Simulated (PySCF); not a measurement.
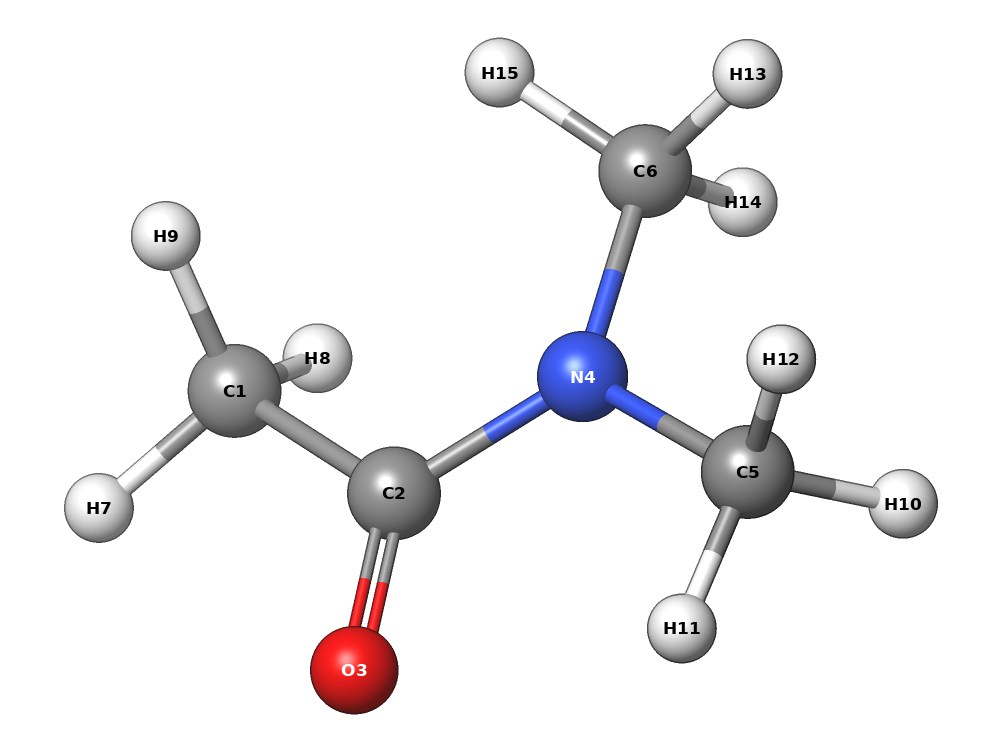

The computed structure is the end point of a GFN2-xTB optimisation. No frequency run is at hand to confirm it as a minimum. Properties computed with B3LYP/pcJ-1 indirect spin-spin coupling, non-relativistic, gas phase (PySCF 2.14.0). Isotopes: 13C, 1H, 15N, 17O.

Give the spin–spin coupling constants of these pairs, with the number of bonds between them: C2/N4, N4/C5, N4/C6, C1/N4, N4/H14, N4/H11, N4/H7.

```json
{"pair": "C2, N4", "bonds apart": "1", "J (Hz)": "−16.7"}
{"pair": "N4, C5", "bonds apart": "1", "J (Hz)": "−13.6"}
{"pair": "N4, C6", "bonds apart": "1", "J (Hz)": "−12.7"}
{"pair": "C1, N4", "bonds apart": "2", "J (Hz)": "−9.4"}
{"pair": "N4, H14", "bonds apart": "2", "J (Hz)": "0.6"}
{"pair": "N4, H11", "bonds apart": "2", "J (Hz)": "1.0"}
{"pair": "N4, H7", "bonds apart": "3", "J (Hz)": "−2.5"}
```

Timing: the B3LYP/pcJ-1 indirect spin-spin coupling run behind this (15 atoms in its input) needed 48 s on one thread (processor not recorded).
